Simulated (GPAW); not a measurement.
# Eigenchannels: Ru chain with two Se atoms in line

The transmission of a Ru chain with two Se atoms in line is taken apart here into eigenchannels, independent ways through the junction (PBE in GPAW, DZP basis). They are numbered by size at each energy, so that one number can stand for different waves at different energies. The atoms stand where they were built, without relaxation. Both spins are treated alike.

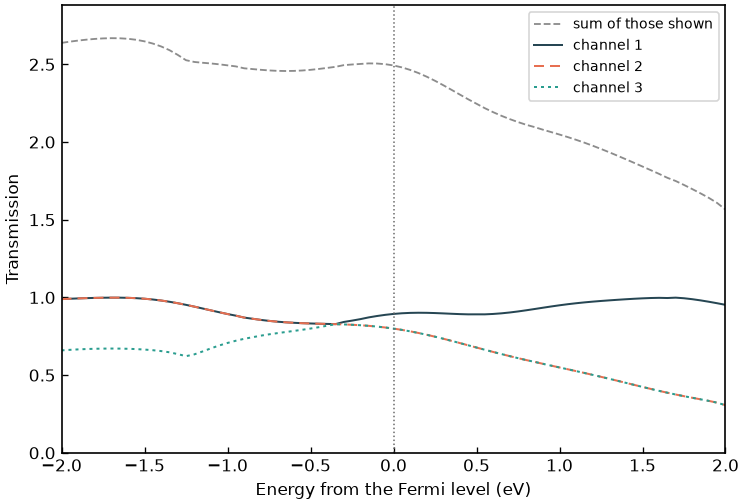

At the Fermi level channel 1, channel 2 and channel 3 pass 0.89, 0.80 and 0.80 of an electron wave for each spin. The leads are straight, evenly spaced chains, which a free chain of such atoms needn't be.

Values given without a source come from calculations.

Cost of the run (GPAW, transmission, PBE, LCAO, Ru7Se, 16 atoms, k-mesh 1×1×2, basis dzp, transverse mesh 1×1): 6 min of wall time on 1 thread of Intel Xeon Platinum 8259CL at 2.50GHz (Skylake/Cascade Lake), shared host.
